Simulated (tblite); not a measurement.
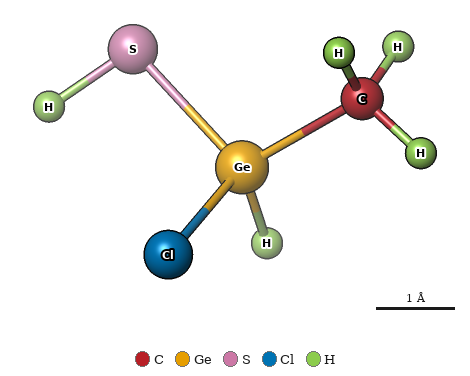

*The input geometry (ball-and-stick view, seen at a tilt). Sticks mark near contacts.*

# Run report: CH₅ClGeS, property calculation

System: CH₅ClGeS, SMILES [CH3][GeH]([SH])[Cl].
Method: GFN1-xTB, R-SCC (tblite 0.8.0).

The geometry was optimised with GFN1-xTB.

Input (calc.py):
```python
# GFN1-xTB single point with population analysis
import json
import numpy as np
from tblite.interface import Calculator
from tblite.interface import symbols_to_numbers

symbols = list(map(str, np.loadtxt("geom.xyz", skiprows=2, usecols=0, dtype=str, ndmin=1)))
numbers = np.array(symbols_to_numbers(symbols))
positions = np.loadtxt("geom.xyz", skiprows=2, usecols=(1, 2, 3), ndmin=2) / 0.5291772

calculator = Calculator("GFN1-xTB", numbers, positions, charge=0, uhf=0)
calculator.set("verbosity", 0)
calculator.add("bond-orders")
calculator.add("molecular-multipoles")
result = calculator.singlepoint()

thr = 0.2
print(f"total energy: {result.get('energy'):.8f} Eh")
eps = np.atleast_2d(result.get("orbital-energies")) * 27.211386
occ = np.atleast_2d(result.get("orbital-occupations"))
filled = occ.sum(axis=0) if eps.shape[0] == 1 else occ[0]
homo = np.nonzero(filled > 0.5)[0].max()
print("  MO   occupation   energy/eV")
for i in range(max(0, homo - 4), min(eps.shape[1], homo + 5)):
    print(f"{i + 1:4d} {filled[i]:10.4f} {eps[0, i]:12.4f}")
mu = result.get("dipole") * 2.541746
print(f"Dipole moment: {np.linalg.norm(mu):.4f} D, components " + " ".join(f"{c:.4f}" for c in mu))
q = result.get("charges")
print("atom     charge    atomic energy/Eh")
for i, (s, e) in enumerate(zip(symbols, result.get("energies"))):
    print(f"{s:<2}{i + 1:<3} {q[i]:9.4f} {e:14.6f}")
bo = result.get("bond-orders")
bo = bo[..., 0] if bo.ndim == 3 else bo
print("Wiberg-Mayer bond orders above {}:".format(thr))
for i in range(len(symbols)):
    for k in range(i):
        if bo[i, k] > thr:
            print(f"  {symbols[k]}{k + 1}-{symbols[i]}{i + 1}  {bo[i, k]:.3f}")
print("traceless quadrupole (xx xy yy xz yz zz, e bohr^2):", np.round(result.get("quadrupole"), 4))
out = {k: np.asarray(result.get(k)).tolist() for k in ("energy", "gradient", "charges", "dipole", "orbital-energies", "orbital-occupations", "bond-orders", "energies", "quadrupole")}
out.update(symbols=symbols, positions=(positions * 0.529177210903).tolist())
json.dump(out, open("results.json", "w"))
```

File geom.xyz:
```
9

C     -0.860280     0.947153    -0.555491
Ge     0.004550    -0.558665     0.323294
S      1.903943     0.130119     1.130466
Cl     0.462296    -2.040297    -1.182400
H     -1.021345     1.777517     0.131755
H     -1.827447     0.678861    -0.981210
H     -0.228130     1.309485    -1.368659
H     -0.851201    -1.249680     1.313353
H      2.506213    -1.040794     1.171793
```

Hardware: 1 thread of Arm Neoverse V2, 24 GiB of memory available, shared host.

Launched with:
```bash
python calc.py
```

What the program printed:
```
total energy: -14.52275220 Eh
  MO   occupation   energy/eV
   9     2.0000     -13.0641
  10     2.0000     -13.0162
  11     2.0000     -12.2622
  12     2.0000     -12.1586
  13     2.0000     -11.6063
  14     0.0000      -5.0420
  15     0.0000      -4.4176
  16     0.0000      -3.8892
  17     0.0000      -3.7480
Dipole moment: 1.7777 D, components -0.7652 1.0274 1.2326
atom     charge    atomic energy/Eh
C 1     -0.1642      -2.161706
Ge2      0.2993      -1.784798
S 3     -0.1826      -3.782131
Cl4     -0.1829      -4.292290
H 5      0.0446      -0.511549
H 6      0.0451      -0.511324
H 7      0.0474      -0.509900
H 8     -0.0585      -0.510545
H 9      0.1518      -0.458508
Wiberg-Mayer bond orders above 0.2:
  C1-Ge2  0.986
  Ge2-S3  1.259
  Ge2-Cl4  1.196
  C1-H5  0.963
  C1-H6  0.963
  C1-H7  0.955
  Ge2-H8  0.900
  S3-H9  0.937
traceless quadrupole (xx xy yy xz yz zz, e bohr^2): [  2.8774  -5.7954  -1.2926   2.5156 -10.0908  -1.5848]
```

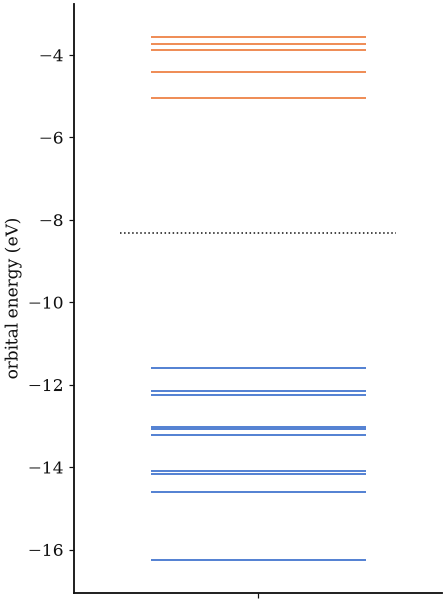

*Orbital energies near the frontier; the dotted line parts filled from empty levels, and levels within 0.02 eV of each other stand side by side.*

Highest filled −11.61 eV, lowest empty −5.04 eV, 6.57 eV apart.

Summary:

```csv
quantity,value
outcome,converged
total energy,−14.522752 hartree
basis functions,41
largest force,0.007 eV/Å
HOMO,−11.61 eV
LUMO,−5.04 eV
dipole moment,1.78 D
peak memory,0.07 GiB
```

Run time: the tblite run behind this (9 atoms in its input) needed 0.12 s of wall time on one thread of Arm Neoverse V2. The machine was shared with other jobs, which can slow a run.
